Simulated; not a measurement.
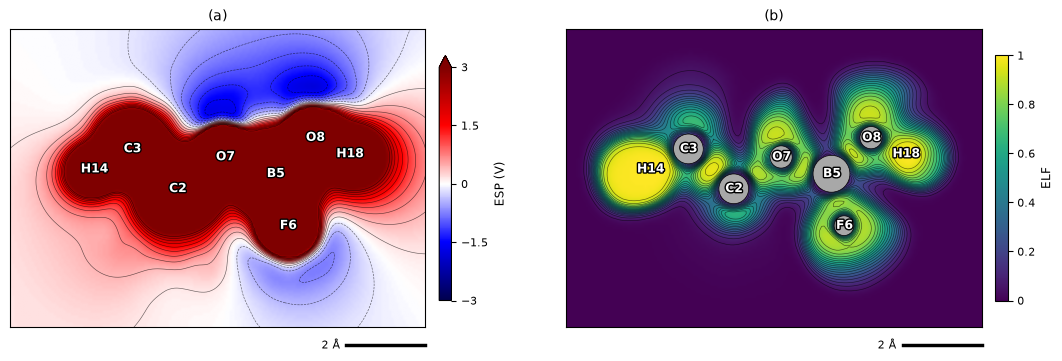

Figure 1: C$_{4}$H$_{10}$BFO$_{2}$ (SMILES CC(C)(C)OB(O)F). (a) electrostatic potential; (b) ELF on the plane of atoms F6, B5 and O8. Grey discs cover the atomic cores in the ELF map.

Geometry: B3LYP/def2-SVP.

These are results of isolated molecule in a Gaussian basis; Kohn-Sham density functional theory, functional PBE0, not measurements.

Input file:

```
basis:
  gaussian: {orbitals: def2-SVPD}
crystal:
  periodic: [false, false, false]
  atoms:
    - {symbol: C, position_ang: [1.161316, 0.188841, -0.411027]}
    - {symbol: C, position_ang: [0.895799, -0.691586, -1.639001]}
    - {symbol: C, position_ang: [0.924377, 0.146761, -2.919558]}
    - {symbol: C, position_ang: [1.898381, -1.849296, -1.728984]}
    - {symbol: B, position_ang: [-0.971977, -2.021282, -0.629323]}
    - {symbol: F, position_ang: [-0.249258, -2.446080, 0.432622]}
    - {symbol: O, position_ang: [-0.448717, -1.219282, -1.574920]}
    - {symbol: O, position_ang: [-2.265946, -2.419256, -0.740574]}
    - {symbol: H, position_ang: [0.404071, 0.985508, -0.342956]}
    - {symbol: H, position_ang: [1.131346, -0.403096, 0.514908]}
    - {symbol: H, position_ang: [2.152256, 0.663338, -0.483963]}
    - {symbol: H, position_ang: [0.691134, -0.481592, -3.792408]}
    - {symbol: H, position_ang: [0.172865, 0.949009, -2.867343]}
    - {symbol: H, position_ang: [1.915513, 0.602065, -3.068406]}
    - {symbol: H, position_ang: [1.660733, -2.492375, -2.590791]}
    - {symbol: H, position_ang: [2.921365, -1.463892, -1.860812]}
    - {symbol: H, position_ang: [1.877576, -2.463364, -0.817320]}
    - {symbol: H, position_ang: [-2.537205, -2.989746, -0.011289]}
hamiltonian: {xc: {name: PBE0}}
output: {forces: true, orbitals: {seedname: orbitals}}
```

Command:

```sh
dft run input.yaml --threads 4 --pin off --max-ram 7830MiB --events-out events.jsonl --progress --plain --runs-dir runs
```

**Read the bonding off the picture.**

Atoms in the plane: C, B, F, O and H. B–O (1.35 Å): the ELF peaks at about 0.90 between the atoms, as expected for a polar covalent bond. B–F (1.35 Å): the ELF peaks at about 0.85 between the atoms (a polar covalent bond). C–O (1.45 Å): the ELF peaks at about 0.90 between the atoms; a polar covalent bond. C–C (1.53 Å): the ELF peaks at about 0.95 between the atoms, as expected for a covalent bond. O–H (0.96 Å): the ELF climbs to about 1 towards the hydrogen, as it does in any bond to H (a covalent bond by its length). The ELF also peaks beside F6, O7 and O8, away from the bonds: lone-pair regions. Outside the dense part of the molecule the potential is most negative (−1.8 V) near O8.

Timing: the run behind this (18 atoms in its input) took 9.3 s of wall time on 4 threads of Arm Neoverse V1. The host was shared, so the time is rough. The program was a development build.
